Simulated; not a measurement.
A series of calculations on Sr13Li7Mg4

### Relaxation

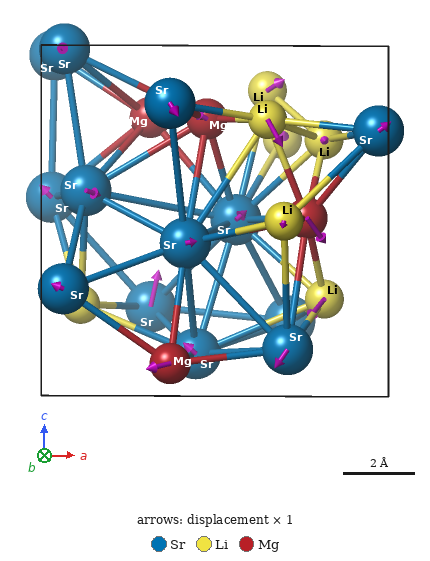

This is a relaxation of an amorphous cell of composition Sr₁₃Li₇Mg₄ (coarse preliminary run). The starting structure is drawn; purple arrows show the displacements (the part carried along by the change of the cell is left out), at their true length.

Style: ball-and-stick. Shown: the cell of the calculation, along the b axis.

Case: the quenched liquid.

Computed with an electronic-structure code, DFT PBE, scalar-relativistic, plane waves, PAW.

Input
```yaml
crystal:
  lattice:
    - [9.873825, -0.143137, -0.027178]
    - [-0.143137, 10.249516, 0.401145]
    - [-0.027178, 0.401145, 9.989007]
  atoms:
    - { symbol: Sr, position: [0.0289074283, 0.8323518509, 0.5658492291] }
    - { symbol: Sr, position: [0.4146743173, 0.2790002333, 0.4364795221] }
    - { symbol: Sr, position: [0.1282924305, 0.4523138957, 0.5856260019] }
    - { symbol: Sr, position: [0.7155326516, 0.9078820944, 0.2146717007] }
    - { symbol: Sr, position: [0.4448711128, 0.5971894006, 0.1210251829] }
    - { symbol: Sr, position: [0.3150325544, 0.9227363827, 0.2546217408] }
    - { symbol: Sr, position: [0.3704112367, 0.0615892956, 0.8350450809] }
    - { symbol: Sr, position: [0.0632845437, 0.1792930893, 0.3047856021] }
    - { symbol: Sr, position: [0.0389133221, 0.8177964452, 0.9714713076] }
    - { symbol: Sr, position: [0.0668455946, 0.4319307504, 0.9892714025] }
    - { symbol: Sr, position: [0.7093265721, 0.2938035915, 0.1337762452] }
    - { symbol: Sr, position: [0.5608706701, 0.6427212143, 0.5035675541] }
    - { symbol: Sr, position: [0.9714862997, 0.1653081679, 0.7583895485] }
    - { symbol: Li, position: [0.699035367, 0.0657938621, 0.4999936368] }
    - { symbol: Li, position: [0.6512381504, 0.7036829269, 0.8723591865] }
    - { symbol: Li, position: [0.8142545784, 0.5071693649, 0.7324611031] }
    - { symbol: Li, position: [0.6944144062, 0.95855159, 0.7334370532] }
    - { symbol: Li, position: [0.8154122112, 0.5314759352, 0.2782110156] }
    - { symbol: Li, position: [0.1134111247, 0.6306307943, 0.2603569537] }
    - { symbol: Li, position: [0.6517021818, 0.2378788717, 0.7898262554] }
    - { symbol: Mg, position: [0.4769905582, 0.4412644852, 0.7908282901] }
    - { symbol: Mg, position: [0.7651153007, 0.3246126919, 0.5090955448] }
    - { symbol: Mg, position: [0.3711027803, 0.2554528393, 0.0927577318] }
    - { symbol: Mg, position: [0.3138884868, 0.6916474436, 0.7946059572] }
  symmetry: { detect: false }
basis:
  ecutwfc: 420
kpoints:
  mp_grid: { grid: [2, 2, 2], shift: [0.5, 0.5, 0.5] }
hamiltonian:
  xc: pbe
scf:
  occupations: { method: gaussian, width: 0.1 }
  lower_state_search: "off"
output:
  forces: true
  stress: true
  eigenvalues: true
relax:
  adjacent_minimum: "off"
  f_tol: 0.04
  max_steps: 70
  cell: { stress_tol: 0.3 }
```

Command:
```bash
dft run input.yaml --threads 2 --pin off --max-ram 5120MiB --backend cpu --events-out ev --progress --plain --runs-dir out
```

Question: What did the optimiser do to the structure, and how much energy did it gain?

Answer: Over 12 accepted moves (13 points after the start) the energy falls by 2.333 eV per cell of the calculation. The largest force component left free by the constraints goes from 0.63 to 0.028 eV/Å. The pressure goes from −0.02 to 0.01 GPa. At 1 point the geometry stayed and the basis and grid were re-selected for the new cell (energy shift of less than 0.05 meV per cell of the calculation at most each time). The largest moves relative to the cell, 1.10 Å, are those of Sr6 and Mg22. Mg22 goes roughly along [1 1 −1]. By element the largest moves are Mg 1.10 Å, Sr 1.09 Å, Li 1.06 Å. The volume changes by −5.4 %, with a 9.875 → 9.766 Å (−1.1 %), b 10.258 → 10.590 Å (+3.2 %), c 9.997 → 9.391 Å (−6.1 %), α 85.5° → 85.8°, β 90.3° → 89.8°, γ 91.6° → 99.6°. Among the contacts that change: Li19–Mg22 5.111 → 3.145 Å, Sr6–Sr7 6.101 → 4.336 Å, Sr9–Mg23 5.689 → 4.074 Å, Li15–Li18 4.600 → 3.040 Å. Bond angles that change, for instance: Li19–Li18–Mg22 113.0° → 66.4°, Sr7–Mg21–Mg24 132.6° → 161.0°, Sr6–Sr1–Sr9 135.2° → 110.8°.

### Dynamics

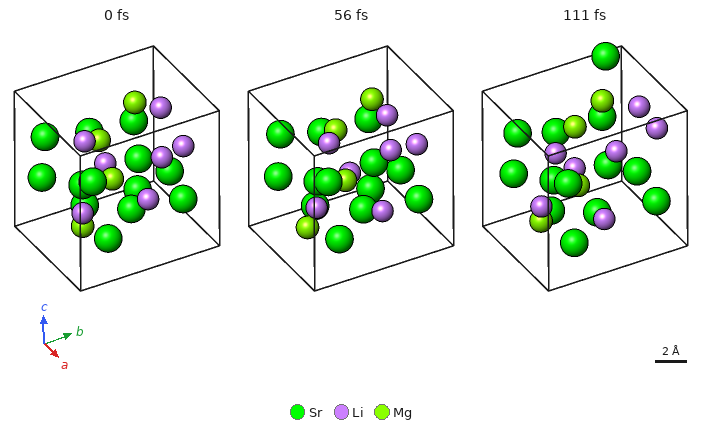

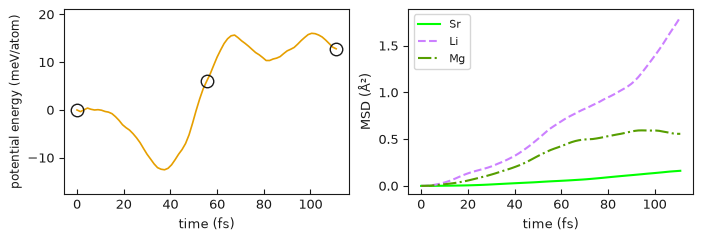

Molecular dynamics of an amorphous cell of composition Sr13Li7Mg4 (24 atoms in the cell), 111 fs long. Frames and the history of the run. Style: spheres-only. Shown: the simulation cell, from a free direction. Atoms that leave the cell re-enter on the other side.

Theory: DFT PBE, scalar-relativistic, plane waves, PAW. Set-up: plane-wave cutoff 420 eV; k-point mesh 1 × 1 × 1; Fermi-Dirac smearing 0.107 eV; volume 1.05 times that of the reference cell; set temperature 1240 K; time step 1.5 fs.

### Describe the run.

Over the second half the temperature averages 1384 K (spread ±226 K). The potential energy in the second half lies on average 12.9 meV per atom above the first frame. The mean pressure there is 1.0 GPa. Root-mean-square distances from the starting positions over the second half, with the common drift of all atoms taken out: Li 1.04 Å, Mg 0.73 Å, Sr 0.32 Å. The run lasts only 111 fs, too short to tell vibration from diffusion.

Limits of the set-up: the k-point mesh may be coarse for a cell with partly filled bands.

### Dynamics

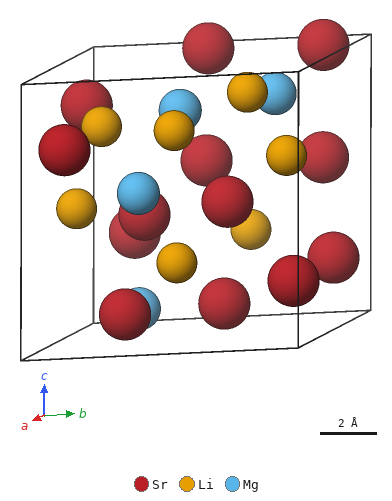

Starting frame of a dynamics run of an amorphous cell of composition Sr$_{13}$Li$_{7}$Mg$_{4}$ (24 atoms in the cell). It starts from the last geometry of an earlier run, with fresh velocities. A spheres-only model of the simulation cell, seen slightly off an axis.

Level of theory: DFT PBE, scalar-relativistic, plane waves, PAW.

The input:
```yaml
crystal:
  lattice:
    - [9.873825, -0.143137, -0.027178]
    - [-0.143137, 10.249516, 0.401145]
    - [-0.027178, 0.401145, 9.989007]
  atoms:
    - { symbol: Sr, position: [0.0304410879, 0.8353139289, 0.5659000745] }
    - { symbol: Sr, position: [0.4269765265, 0.295129759, 0.4372276042] }
    - { symbol: Sr, position: [0.1175318196, 0.4379697978, 0.5849143632] }
    - { symbol: Sr, position: [0.7300534514, 0.9126743953, 0.2104000971] }
    - { symbol: Sr, position: [0.4273758798, 0.5837785497, 0.1021048935] }
    - { symbol: Sr, position: [0.3022021314, 0.9445111886, 0.2344943515] }
    - { symbol: Sr, position: [0.3843317108, 0.0750693176, 0.83645424] }
    - { symbol: Sr, position: [0.0609638501, 0.1646883186, 0.3281931242] }
    - { symbol: Sr, position: [0.0512024624, 0.8414517324, 0.975200402] }
    - { symbol: Sr, position: [0.0687971639, 0.4307972391, 0.9843036544] }
    - { symbol: Sr, position: [0.7187286162, 0.3018867483, 0.1157164608] }
    - { symbol: Sr, position: [0.5529241628, 0.6273462995, 0.4859710285] }
    - { symbol: Sr, position: [0.9788581588, 0.1503269546, 0.7527648114] }
    - { symbol: Li, position: [0.6989706254, 0.1215534597, 0.5039593993] }
    - { symbol: Li, position: [0.6390175558, 0.7214045553, 0.8896651559] }
    - { symbol: Li, position: [0.7695341652, 0.491278643, 0.7791642376] }
    - { symbol: Li, position: [0.7153044848, 0.8827501277, 0.6637341912] }
    - { symbol: Li, position: [0.8315393469, 0.5181999971, 0.3077063617] }
    - { symbol: Li, position: [0.1250120212, 0.6002508329, 0.3286584634] }
    - { symbol: Li, position: [0.663210114, 0.201386688, 0.7927254662] }
    - { symbol: Mg, position: [0.4749950172, 0.436037178, 0.815021929] }
    - { symbol: Mg, position: [0.7288946803, 0.3520509879, 0.5526698422] }
    - { symbol: Mg, position: [0.3291383827, 0.2516234576, 0.085602594] }
    - { symbol: Mg, position: [0.3299565428, 0.7406142354, 0.8417062048] }
  symmetry: { detect: false }
basis:
  ecutwfc: 420
  xc_grid: 1
kpoints:
  mp_grid: { grid: [1, 1, 1], shift: [0.25, 0.25, 0.25] }
hamiltonian:
  xc: pbe
scf:
  occupations: { method: fermi_dirac, width: 0.05 }
  lower_state_search: "off"
  convergence: { dr2_threshold: 1.0e-05 }
output:
  forces: true
  stress: true
md:
  timestep: 1.5
  n_steps: 34
  ensemble: nvt_langevin
  friction: 0.03
  temperature: 500.0
  initial_velocities: maxwell_boltzmann
  seed: 1291
```

Command:
```bash
dft run input.yaml --threads 2 --pin off --max-ram 5120MiB --backend cpu --events-out ev --progress --plain --runs-dir out
```

### What does the trajectory do?

The mean temperature in the second half is 651 K (standard deviation 60 K). That is above the set 500 K, because the structure releases potential energy faster than the thermostat removes it. The potential energy still changes at the end, so equilibrium isn't shown. The potential energy in the second half lies on average 42.4 meV per atom below the first frame. The mean pressure there is 0.3 GPa. In the second half of the run the atoms are, in the root-mean-square, this far from where they began (common drift taken out): Li 0.40 Å, Mg 0.32 Å, Sr 0.13 Å. The run lasts only 51 fs, too short to tell vibration from diffusion.

Along the run (each row but the first and the last is the mean over the interval that it begins):

```csv
time (fs),potential energy (meV/atom),T (K),p (GPa)
0.0,0.0,479,0.6
4.5,-1.7,514,0.6
9.0,-7.1,568,0.5
13.5,-14.8,589,0.5
18.0,-22.5,583,0.4
22.5,-29.5,631,0.4
27.0,-34.8,667,0.4
31.5,-39.3,619,0.3
36.0,-43.0,565,0.3
40.5,-46.4,687,0.3
45.0,-48.3,718,0.3
49.5,-48.1,675,0.3
```

The paths of the atoms:

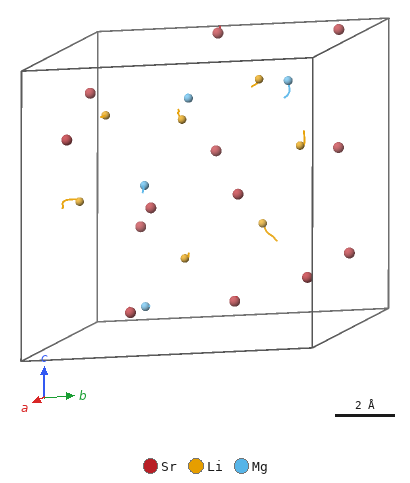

Limits of the set-up: the k-point mesh may be coarse for a cell with partly filled bands.

The run took 2.8 min on 2 threads of Arm Neoverse V2, on a shared host, peak memory 1 GiB.
